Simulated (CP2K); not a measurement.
# CH3NOSi (SMILES O[SiH]1C=N1), step by step

Wanted: a series of 8 runs (PDG) of CH3NOSi. 

The calculation is run with CP2K 2026.2.

2 further runs of the same task are left out: 1 that didn't finish, 1 set aside as unsound or not needed.

**1. The structure to begin with**

CH3NOSi has 7 atoms, charge 0, and is taken as a singlet. As SMILES, `O[SiH]1C=N1`. One bond was lengthened or shortened from a relaxed shape. The run starts from this shape.

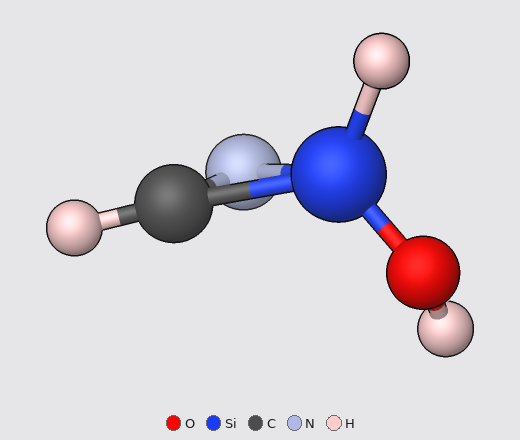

The structure, seen from a chosen angle (oxygen red, silicon blue, carbon dark grey, nitrogen light blue, hydrogen pink).

**2. A geometry optimisation at PDG (held atoms (2, 1), held value 1.3793 angstrom, restraint k 0.5 a.u.) (run 1)**

molecule.xyz reads:

```xyz
7

O     -0.677977     0.981012    -0.940683
Si    -0.012640     0.585910     0.201110
C      0.837940    -1.025610     0.305630
N     -0.320500    -1.044530     0.879160
H     -1.432537     0.492932    -1.263423
H      0.309560     1.714790     1.018020
H      1.530960    -1.843960     0.203130
```

qs.inp reads:

```
&GLOBAL
  PROJECT_NAME qs
  RUN_TYPE GEO_OPT
  PRINT_LEVEL LOW
&END

&FORCE_EVAL
  METHOD QUICKSTEP
  &DFT
    &QS
      METHOD PDG
      EPS_DEFAULT 1.0E-10
      &SE
        &COULOMB
          CUTOFF [angstrom] 50
          RC_RANGE [angstrom] 0
        &END
        &EXCHANGE
          CUTOFF [angstrom] 50
          RC_RANGE [angstrom] 0
        &END
      &END
    &END
    &POISSON
      PERIODIC NONE
      POISSON_SOLVER ANALYTIC
    &END
    &SCF
      SCF_GUESS ATOMIC
      EPS_SCF 1.0E-07
      MAX_SCF 100
      &DIAGONALIZATION
        ALGORITHM STANDARD
      &END
      &MIXING
        METHOD DIRECT_P_MIXING
        ALPHA 0.4
      &END
    &END
    &PRINT
      &MOMENTS
        PERIODIC F
        REFERENCE COM
        MAX_MOMENT 1
      &END
      &MULLIKEN OFF
      &END
      &HIRSHFELD OFF
      &END
    &END
  &END
  &SUBSYS
    &CELL
      ABC 19 19.6 18.3
      PERIODIC NONE
    &END
    &TOPOLOGY
      COORD_FILE_NAME molecule.xyz
      COORD_FILE_FORMAT XYZ
      &CENTER_COORDINATES
      &END
    &END
    &COLVAR
      &DISTANCE
        ATOMS 2 1
      &END
    &END
  &END
&END

&MOTION
  &GEO_OPT
    OPTIMIZER LBFGS
    MAX_ITER 100
    MAX_FORCE 0.001
    RMS_FORCE 6.7E-04
  &END
  &CONSTRAINT
    &COLLECTIVE
      COLVAR 1
      INTERMOLECULAR T
      TARGET [angstrom] 1.3793
      &RESTRAINT
        K 0.5
      &END
    &END
  &END
  &PRINT
    &TRAJECTORY
      &EACH
        GEO_OPT 1
      &END
    &END
    &FORCES ON
      &EACH
        GEO_OPT 1
      &END
    &END
    &RESTART OFF
    &END
    &RESTART_HISTORY OFF
    &END
  &END
&END
```

On the command line:

```console
$ OMP_NUM_THREADS=1 cp2k.psmp qs.inp > qs.out
```

Log:

```text
CP2K| version string:                                       CP2K version 2026.2
 CP2K| Input file name                                                    qs.inp

 GLOBAL| Basis set file name                                           BASIS_SET
 GLOBAL| Potential file name                                           POTENTIAL
 GLOBAL| Coordinate file name                                       molecule.xyz
 GLOBAL| Method name                                                        CP2K
 GLOBAL| Project name                                                         qs
 GLOBAL| Run type                                                        GEO_OPT
 GLOBAL| FFT library                                                       FFTW3
 GLOBAL| Diagonalization library                                       ScaLAPACK
 GLOBAL| Global print level                                                  LOW
 GLOBAL| Total number of message passing processes                             1
 GLOBAL| Number of threads for this process                                    1
 GLOBAL| CPU model name                                                  UNKNOWN

          ----------------------------------------------------------------------
 COLVARS| COLVAR INPUT INDEX:        1
 COLVARS| BOND          >>> ATOMS:                                     2       1
          ----------------------------------------------------------------------
 RESTRAINT| Active restraint on COLLECTIVE section Nr.     1. K [a.u.]= 0.500000

 GENERATE|  Preliminary Number of Bonds generated:                             0
 GENERATE|  Achieved consistency in connectivity generation.

                                   2008 - 2015

 SEMIEMPIRICAL|                             Coulomb Integral cutoff/taper values
 SEMIEMPIRICAL| Cutoff [a.u.]                                             94.486
 SEMIEMPIRICAL| Taper  [a.u.]                                             94.486
 SEMIEMPIRICAL| Range  [a.u.]                                              0.000

 SEMIEMPIRICAL|                            Exchange Integral cutoff/taper values
 SEMIEMPIRICAL| Cutoff [a.u.]                                             94.486
 SEMIEMPIRICAL| Taper  [a.u.]                                             94.486
 SEMIEMPIRICAL| Range  [a.u.]                                              0.000

 TOTAL NUMBERS AND MAXIMUM NUMBERS

  Total number of            - Atomic kinds:                                   5
                             - Atoms:                                          7
                             - Shell sets:                                    11
                             - Shells:                                        11
                             - Primitive Cartesian functions:                 66
                             - Cartesian basis functions:                     19
                             - Spherical basis functions:                     19

  Maximum angular momentum of the orbital basis functions:                     1

 SCF PARAMETERS         Density guess:                                    ATOMIC
                        --------------------------------------------------------
                        max_scf:                                             100
                        max_scf_history:                                       0
                        max_diis:                                              4
                        --------------------------------------------------------
                        eps_scf:                                        1.00E-07
                        eps_scf_history:                                0.00E+00
                        eps_diis:                                       1.00E-01
                        eps_eigval:                                     1.00E-05
                        --------------------------------------------------------
                        level_shift [a.u.]:                             0.000000
                        --------------------------------------------------------
                        Mixing method:                           DIRECT_P_MIXING
                        --------------------------------------------------------
                        No outer SCF

 *******************************************************************************
 ***                     STARTING GEOMETRY OPTIMIZATION                      ***
 ***                                 L-BFGS                                  ***
 *******************************************************************************

 L-BFGS| RUNNING THE L-BFGS-B CODE
 L-BFGS| Machine precision = 2.220D-16

 L-BFGS| N =           21    M =            5
 L-BFGS| This problem is unconstrained.

 L-BFGS| At X0         0 variables are exactly at the bounds

 --------------------------
 OPTIMIZATION STEP:      1
 --------------------------

 Extrapolation method: initial_guess

 Number of electrons:                                                         22
 Number of occupied orbitals:                                                 11
 Number of molecular orbitals:                                                11

 Number of orbital functions:                                                 19
 Number of independent orbital functions:                                     19

 SCF WAVEFUNCTION OPTIMIZATION

[... 90 lines left out ...]
 SE_DIPOLE| Dipole type                                             non-periodic
[... 69 lines left out ...]
 OPT| Convergence limit for maximum step size                       0.0030000000
[... 75 lines left out ...]
 SE_DIPOLE| Moment [a.u.]          -0.10818750      -0.53326543       0.43560849
[... 72 lines left out ...]
  *** SCF run converged in    21 steps ***
[... 38 lines left out ...]
 OPT| Maximum gradient is converged                                           NO
[... 79 lines left out ...]
 OPT| Maximum step size is converged                                          NO
[... 61 lines left out ...]
 SE_DIPOLE| Moment [Debye]         -0.23378719      -1.29986869       1.19432250
[... 74 lines left out ...]
  Total energy [eV]:                                         -696.75350586031129
[... 34 lines left out ...]
 OPT| Convergence limit for RMS gradient                            0.0006700000
[... 72 lines left out ...]
 OPT| Convergence limit for RMS step size                           0.0015000000
[... 63 lines left out ...]
 SE_DIPOLE| Derivative [a.u.]       0.00000000       0.00000000       0.00000000
[... 73 lines left out ...]
  Heat of formation [kcal/mol]:                                -4.60556097888047
[... 32 lines left out ...]
 OPT| RMS gradient is converged                                               NO
[... 71 lines left out ...]
 OPT| RMS step size is converged                                              NO
[... 78 lines left out ...]
  Step     Update method      Time    Convergence         Total energy    Change
[... 61 lines left out ...]
 OPT| Convergence limit for maximum gradient                        0.0010000000
[... 77 lines left out ...]
 OPT| Convergence limit for maximum step size                       0.0030000000
[... 65 lines left out ...]
 SE_DIPOLE| Moment [a.u.]          -0.03626940      -0.53831888       0.60469358
[... 70 lines left out ...]
  *** SCF run converged in    19 steps ***
[... 42 lines left out ...]
  Total energy [eV]:                                         -696.83412857687699
[... 34 lines left out ...]
 OPT| Convergence limit for RMS gradient                            0.0006700000
[... 72 lines left out ...]
 OPT| Convergence limit for RMS step size                           0.0015000000
[... 62 lines left out ...]
 SE_DIPOLE| Derivative [a.u.]       0.00000000       0.00000000       0.00000000
[... 74 lines left out ...]
  Heat of formation [kcal/mol]:                                -5.21909545542648
[... 32 lines left out ...]
 OPT| RMS gradient is converged                                               NO
[... 72 lines left out ...]
 OPT| RMS step size is converged                                              NO
[... 68 lines left out ...]
 OPT| Total energy [hartree]                                      -25.6015587334
[... 69 lines left out ...]
 SE_DIPOLE| Dipole type                                             non-periodic
[... 49 lines left out ...]
  Step     Update method      Time    Convergence         Total energy    Change
[... 57 lines left out ...]
 OPT| Convergence limit for maximum gradient                        0.0010000000
[... 73 lines left out ...]
 OPT| Convergence limit for maximum step size                       0.0030000000
[... 62 lines left out ...]
 SE_DIPOLE| Moment [a.u.]          -0.10425720      -0.53114161       0.69274679
[... 66 lines left out ...]
  *** SCF run converged in    15 steps ***
[... 38 lines left out ...]
 OPT| Maximum gradient is converged                                           NO
[... 72 lines left out ...]
 OPT| Maximum step size is converged                                          NO
[... 65 lines left out ...]
 SE_DIPOLE| Moment [Debye]         -0.32007499      -1.35728846       1.80534784
[... 74 lines left out ...]
  Total energy [eV]:                                         -696.83376387367332
[... 34 lines left out ...]
 OPT| Convergence limit for RMS gradient                            0.0006700000
[... 69 lines left out ...]
 OPT| Convergence limit for RMS step size                           0.0015000000
[... 61 lines left out ...]
 SE_DIPOLE| Derivative [a.u.]       0.00000000       0.00000000       0.00000000
[... 74 lines left out ...]
  Heat of formation [kcal/mol]:                                -5.30142510768471
[... 1 line left out ...]
 SE_DIPOLE| Dipole type                                             non-periodic
 SE_DIPOLE| Moment [a.u.]          -0.13337656      -0.52972848       0.70329194
 SE_DIPOLE| Moment [Debye]         -0.33900937      -1.34643536       1.78758965
 SE_DIPOLE| Derivative [a.u.]       0.00000000       0.00000000       0.00000000

 ENERGY| Total FORCE_EVAL ( QS ) energy [hartree]            -25.601673334821722

 L-BFGS| At iterate   33    f= -2.56017D+01    |proj g|=  7.18004D-04

 OPT| **************************************************************************
 OPT| Step number                                                             33
 OPT| Optimization method                                                  LBFGS
 OPT| Total energy [hartree]                                      -25.6016733348
 OPT| Effective energy change [hartree]                            -0.0000038317
 OPT| Decrease in energy                                                     YES
 OPT| Used time [s]                                                        0.030
 OPT|
 OPT| Maximum step size                                             0.0012461288
 OPT| Convergence limit for maximum step size                       0.0030000000
 OPT| Maximum step size is converged                                         YES
 OPT|
 OPT| RMS step size                                                 0.0005245153
 OPT| Convergence limit for RMS step size                           0.0015000000
 OPT| RMS step size is converged                                             YES
 OPT|
 OPT| Maximum gradient                                              0.0007180040
 OPT| Convergence limit for maximum gradient                        0.0010000000
 OPT| Maximum gradient is converged                                          YES
 OPT|
 OPT| RMS gradient                                                  0.0003863229
 OPT| Convergence limit for RMS gradient                            0.0006700000
 OPT| RMS gradient is converged                                              YES
 OPT| **************************************************************************
 OPT| Estimated peak process memory after this step [MiB]                    139

 *******************************************************************************
 ***                    GEOMETRY OPTIMIZATION COMPLETED                      ***
 *******************************************************************************

 write_final_structure: Optimization converged, writing XYZ file gladly:
  qs-FINAL-1_33.xyz

 write_final_structure: Optimization converged, writing CIF file gladly:
  qs-FINAL-1_33.cif

 write_final_structure: Done!

                    Reevaluating energy at the minimum

 Extrapolation method: ASPC

 Number of electrons:                                                         22
 Number of occupied orbitals:                                                 11
 Number of molecular orbitals:                                                11

 Number of orbital functions:                                                 19
 Number of independent orbital functions:                                     19

 SCF WAVEFUNCTION OPTIMIZATION

  Step     Update method      Time    Convergence         Total energy    Change
  ------------------------------------------------------------------------------
     1 P_Mix/Diag. 0.40E+00    0.0     0.00174334       -25.6082137697 -2.56E+01
     2 P_Mix/Diag. 0.40E+00    0.0     0.00139268       -25.6082191908 -5.42E-06
     3 DIIS/Diag.  0.16E-03    0.0     0.00199268       -25.6082233713 -4.18E-06
     4 DIIS/Diag.  0.90E-04    0.0     0.00016630       -25.6082331004 -9.73E-06
     5 DIIS/Diag.  0.14E-03    0.0     0.00010173       -25.6082329718  1.29E-07
     6 DIIS/Diag.  0.11E-03    0.0     0.00035602       -25.6082330587 -8.69E-08
     7 DIIS/Diag.  0.61E-05    0.0     0.00003845       -25.6082332035 -1.45E-07
     8 DIIS/Diag.  0.16E-05    0.0     0.00001116       -25.6082332044 -9.64E-10
     9 DIIS/Diag.  0.33E-06    0.0     0.00000232       -25.6082332045 -6.64E-11
    10 DIIS/Diag.  0.11E-06    0.0     0.00000033       -25.6082332045 -3.79E-12
    11 DIIS/Diag.  0.74E-07    0.0     0.00000033       -25.6082332045 -2.17E-13
    12 DIIS/Diag.  0.73E-07    0.0     0.00000022       -25.6082332045 -3.55E-14
    13 DIIS/Diag.  0.38E-07    0.0     0.00000019       -25.6082332045 -1.24E-13
    14 DIIS/Diag.  0.39E-07    0.0     0.00000010       -25.6082332045  3.20E-14

  *** SCF run converged in    14 steps ***

  Core-core repulsion energy [eV]:                           1143.07987682685848
  Core Hamiltonian energy [eV]:                             -1124.78020205780740
  Two-electron integral energy [eV]:                        -1430.27027677013461
  Electronic energy [eV]:                                   -1839.91534044287459

  Total energy [eV]:                                         -696.83546361601623

  Atomic reference energy [eV]:                               696.60557208324428
  Heat of formation [kcal/mol]:                                -5.30142510766688

 SE_DIPOLE| Dipole type                                             non-periodic
 SE_DIPOLE| Moment [a.u.]          -0.13337653      -0.52972840       0.70329207
 SE_DIPOLE| Moment [Debye]         -0.33900929      -1.34643515       1.78758996
 SE_DIPOLE| Derivative [a.u.]       0.00000000       0.00000000       0.00000000

 ENERGY| Total FORCE_EVAL ( QS ) energy [hartree]            -25.601673334821704

 MEMORY| Estimated peak process memory [MiB]                                 139

 -------------------------------------------------------------------------------
 -                                                                             -
 -                                T I M I N G                                  -
 -                                                                             -
 -------------------------------------------------------------------------------
 SUBROUTINE                       CALLS  ASD         SELF TIME        TOTAL TIME
                                MAXIMUM       AVERAGE  MAXIMUM  AVERAGE  MAXIMUM
 CP2K                                 1  1.0    0.004    0.004    1.313    1.313
 cp_geo_opt                           1  2.0    0.000    0.000    1.300    1.300
 geoopt_lbfgs                         1  3.0    0.001    0.001    1.300    1.300
 cp_eval_at                          37  5.0    0.007    0.007    1.282    1.282
 cp_opt_gopt_step                    33  4.0    0.007    0.007    1.271    1.271
 qs_forces                           36  6.0    0.004    0.004    1.247    1.247
 qs_energies                         37  6.9    0.002    0.002    1.207    1.207
 scf_env_do_scf                      37  7.9    0.002    0.002    1.106    1.106
 scf_env_do_scf_inner_loop          638  9.0    0.048    0.048    1.104    1.104
 qs_scf_new_mos                     638 10.0    0.009    0.009    0.724    0.724
 calculate_dm_sparse                674 11.0    0.002    0.002    0.438    0.438
 cp_dbcsr_plus_fm_fm_t              674 12.0    0.008    0.008    0.435    0.435
 dbcsr_multiply_generic             674 13.0    0.028    0.028    0.348    0.348
 rebuild_ks_matrix                  674 10.8    0.002    0.002    0.266    0.266
 build_se_fock_matrix               674 11.8    0.010    0.010    0.264    0.264
 -------------------------------------------------------------------------------

 -------------------------------------------------------------------------------
```

Run time: 1.7 s. Hardware: 1 thread of Arm Neoverse N1, shared host; peak memory 0.14 GiB.

Steps, from the record of the run:

```csv
step,energy from the first frame kept (eV)
1,0.0000
3,-0.0390
5,-0.0926
7,-0.1316
9,-0.1426
11,-0.1591
13,-0.1641
15,-0.1669
17,-0.1692
19,-0.1710
21,-0.1725
23,-0.1739
25,-0.1746
27,-0.1752
29,-0.1757
31,-0.1761
33,-0.1763
34,-0.1763
```

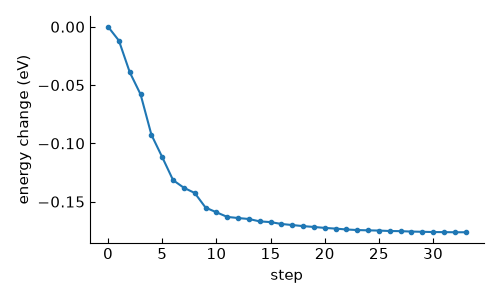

Energy along the run.

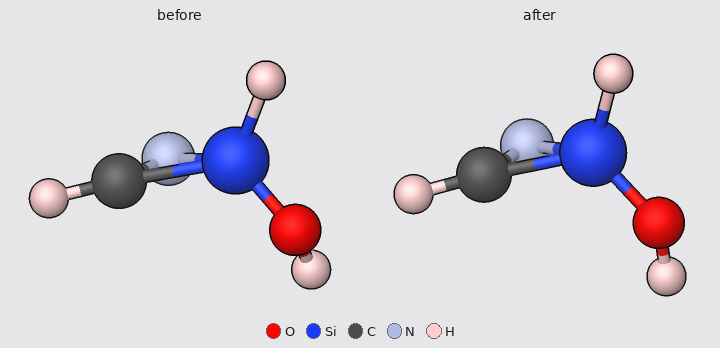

Before and after, at one scale.

After the run. Bond lengths: O1–Si2 1.440 Å, Si2–C3 1.709 Å, Si2–N4 1.745 Å, C3–N4 1.287 Å, O1–H5 0.955 Å, Si2–H6 1.419 Å, C3–H7 1.090 Å. Some angles: O1–Si2–C3 122.2°, O1–Si2–N4 121.2°, C3–Si2–N4 43.7°, Si2–C3–N4 69.6°, Si2–N4–C3 66.6°, O1–Si2–H6 113.7°, C3–Si2–H6 119.1°, N4–Si2–H6 119.5°, Si2–O1–H5 128.9°, Si2–C3–H7 162.6°.

(Continued in part 2 of 4.)
